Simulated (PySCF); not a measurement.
## Electronic structure of C$_{2}$H$_{10}$GeOSi$_{2}$ in real space

Input file:

```
{"job": {"kind": "uv", "xc": "CAM-B3LYP", "basis": "def2-SVPD", "nstates": 8, "ntriplets": 3}, "charge": 0, "multiplicity": 1}
C      2.367308    -0.079610    -0.740136
Si     0.868445    -0.291029     0.409714
C     -0.550691    -1.309088    -0.340612
Si    -2.220388    -0.436239     0.038113
O     -1.893106     1.081059     0.467606
Ge    -0.243536     1.775600     0.775957
H      2.090007     0.401169    -1.674507
H      2.810579    -1.040591    -0.979099
H      3.133825     0.527946    -0.268843
H      1.287626    -0.826457     1.719693
H     -0.555114    -2.327057     0.043031
H     -0.420838    -1.391511    -1.419672
H     -3.045945    -0.369627    -1.166074
H     -2.870720    -1.106311     1.165214
H     -0.488392     2.427845     2.134122
H     -0.276660     2.972847    -0.175917
```

Run with:

```sh
OMP_NUM_THREADS=1 python probes_run.py task.json out
```

Geometry: GFN2-xTB.

Computed with PySCF, CAM-B3LYP/def2-SVPD, SCF density, gas phase.

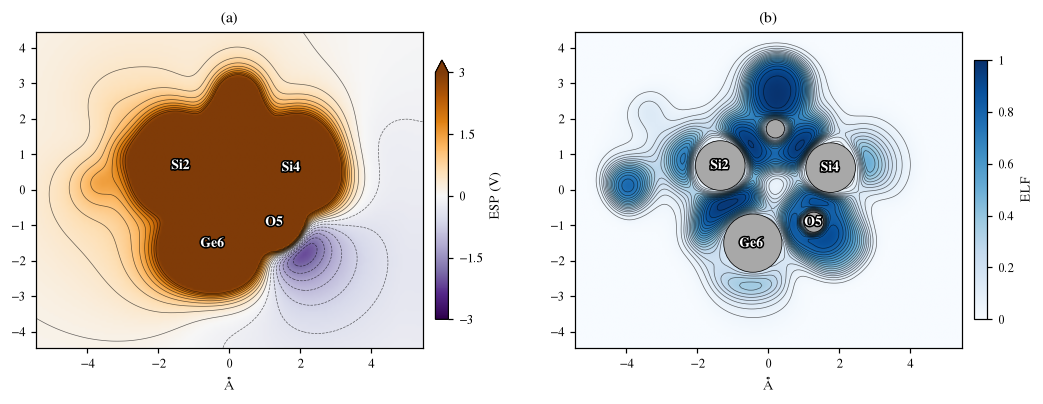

Figure 1. (a) molecular electrostatic potential; (b) electron localisation function on the plane of atoms Si4, O5 and Ge6. Grey discs cover the atomic cores in the ELF map.

Question: What do the fields say about this system?

Answer:
- The plane passes through Si, O and Ge nuclei.
- Si–O (1.61 Å): the ELF peaks at about 0.85 between the atoms: a short, strongly polar bond.
- Ge–O (1.82 Å): the ELF peaks at about 0.85 in the valence shell of O, 0.6 Å from its nucleus, and is about 0.30 at the midpoint.
- Si–Ge (2.38 Å): the ELF peaks at about 0.95 between the atoms; localised, covalent bonding.
- The ELF also peaks beside O5, away from the bonds: lone-pair regions.
- In this plane, outside the dense part of the molecule, the potential is most negative (−2.1 V) near O5.

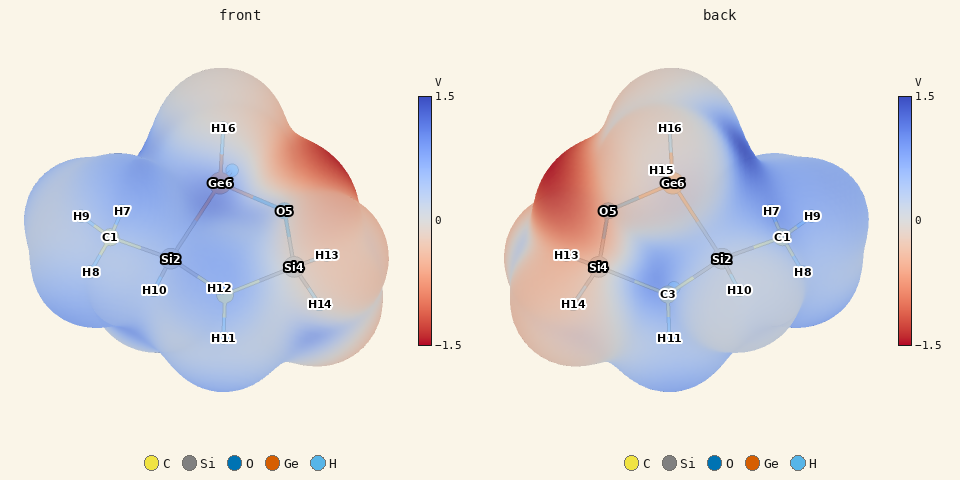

Figure 2. The molecular electrostatic potential painted on the density surface at 0.001 e/bohr³, seen from the front and from behind; the colour scale runs from red (negative) to blue (positive).

Question: Which sites attract a positive test charge, and which a negative one?

Answer: A positive charge is drawn to the negative regions and a negative charge to the positive ones. The most negative region (about −1.4 V) lies over O5, the most positive (about +1.3 V) over Ge6. O5 is a likely acceptor of a hydrogen bond.

Question: What dipole moment does the calculation give?

Answer: Its dipole moment is 3.03 D.

Cost: the TDDFT CAM-B3LYP/def2-SVPD run behind this (16 atoms in its input) took 2 min (wall time) on one thread of Arm Neoverse N1, with a peak memory of 1.1 GiB. The host was shared with other jobs, which can slow a run.
